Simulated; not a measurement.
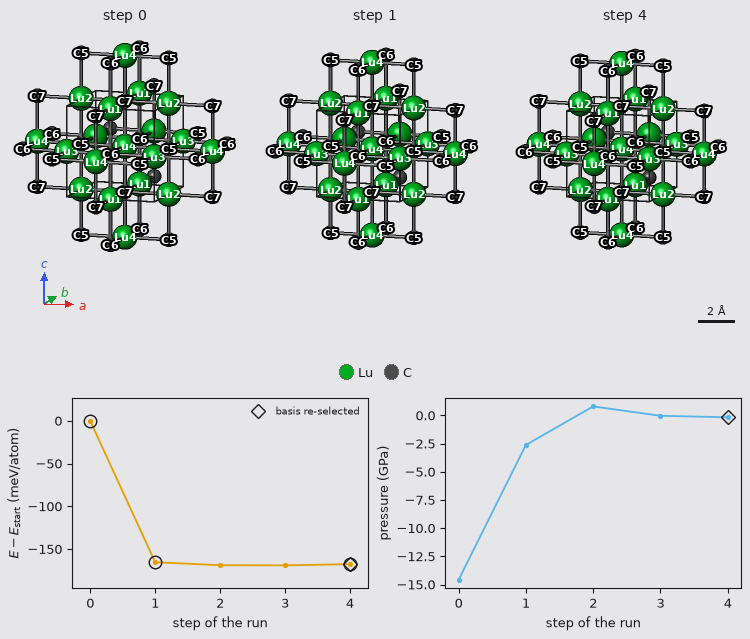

Frames of a relaxation of a crystal of Lu₄C₃ (a generated structure, set up in Pm-3m) (coarse preliminary run), marked on the history of the run. The picture is a ball-and-stick view of the cell of the calculation, seen slightly off an axis.

All numbers below come from DFT PBE, scalar-relativistic, plane waves, PAW.

Input
```yaml
crystal:
  lattice:
    - [5.18668188, 0.0, 0.0]
    - [0.0, 5.18668188, 0.0]
    - [0.0, 0.0, 5.18668188]
  atoms:
    - { symbol: Lu, position: [0.5, 0.0, 0.0] }
    - { symbol: Lu, position: [0.0, 0.5, 0.0] }
    - { symbol: Lu, position: [0.0, 0.0, 0.5] }
    - { symbol: Lu, position: [0.5, 0.5, 0.5] }
    - { symbol: C, position: [0.0, 0.5, 0.5] }
    - { symbol: C, position: [0.5, 0.0, 0.5] }
    - { symbol: C, position: [0.5, 0.5, 0.0] }
basis:
  ecutwfc: 420
kpoints:
  mp_grid: { grid: [4, 4, 4] }
hamiltonian:
  xc: pbe
scf:
  occupations: { method: gaussian, width: 0.1 }
  lower_state_search: "off"
output:
  forces: true
  stress: true
  eigenvalues: true
relax:
  adjacent_minimum: "off"
  f_tol: 0.04
  max_steps: 70
  cell: { stress_tol: 0.4 }
```

Command:
```bash
dft run input.yaml --threads 1 --pin off --max-ram 2048MiB --backend cpu --events-out ev --progress --plain --runs-dir out
```

Q: What happens along the run?

A: The energy falls by 168 meV per atom in 3 accepted moves (4 points after the start). All forces vanish by symmetry, so only the cell relaxes. Pressure: −14.57 GPa at the start and −0.16 GPa at the end. At 1 point the geometry stayed and the basis and grid were re-selected for the new cell (energy shift of 1.4 meV per atom at most each time). No atom moves by more than 0.005 Å relative to the cell. The volume changes by −15.9 %, with a = b = c 5.187 → 4.896 Å (−5.6 %). Some distances before and after: Lu1–Lu2 3.668 → 3.462 Å, Lu1–C6 2.593 → 2.448 Å. The space group stays Pm-3m (No. 221). Energy changes below include the shifts from bases selected anew. From step 0 to 1: volume −13.9 %, energy −165 meV per atom. From step 1 to 4: volume −2.3 %, energy −2.3 meV per atom.

| step | E − E(0), meV/atom | pressure, GPa | volume, Å³/atom | note |
| --- | --- | --- | --- | --- |
| 0 | 0.00 | -14.57 | 19.933 |  |
| 1 | -165.29 | -2.61 | 17.158 |  |
| 2 | -168.79 | 0.80 | 16.652 |  |
| 3 | -168.95 | -0.03 | 16.768 |  |
| 4 | -167.55 | -0.16 | 16.768 | same geometry, new basis |

Timing: the PBE cell relaxation behind this (7 atoms in its input) took 49 s on one thread of Arm Neoverse V1, with a peak memory of 0.42 GiB. The host was shared, so the time is rough. The program was a development build.
